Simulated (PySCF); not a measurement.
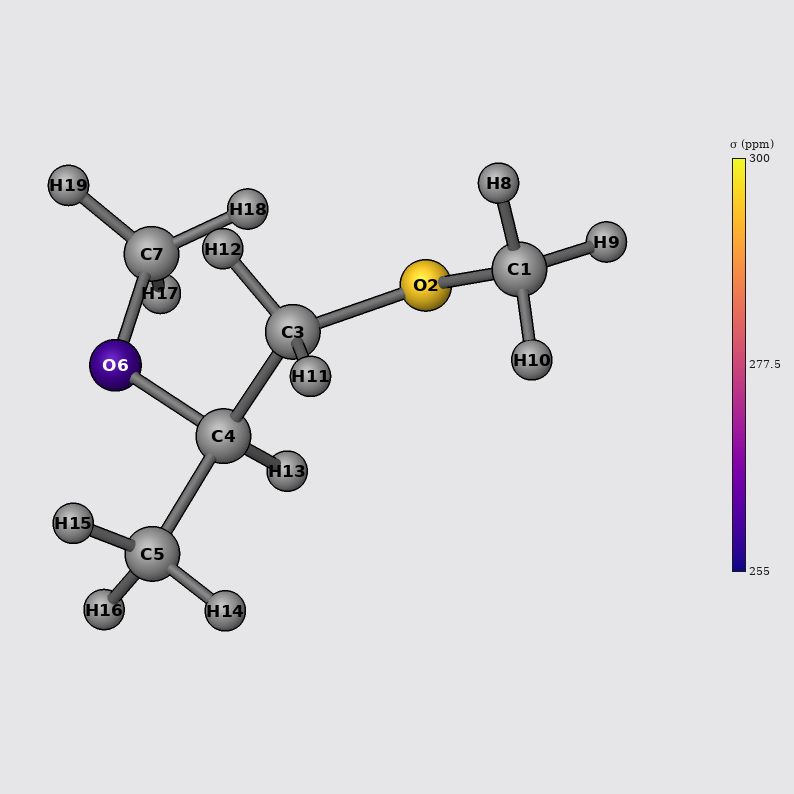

Atoms are coloured by their isotropic NMR shieldings (O only, the others grey). Geometry: a frame of a GFN2-xTB molecular-dynamics simulation, not a minimum. Properties computed with GIAO PBE0/pcSseg-1 NMR shielding, non-relativistic, gas phase (PySCF 2.14.0).

Give the isotropic NMR shieldings of the O atoms atom by atom.

| atom | σ (ppm) |
| --- | --- |
| O2 | 295.2 |
| O6 | 260.0 |

Time and hardware: the PBE0/pcSseg-1 NMR shielding run behind this (19 atoms in its input) took 79 s of wall time on one thread (processor not recorded).
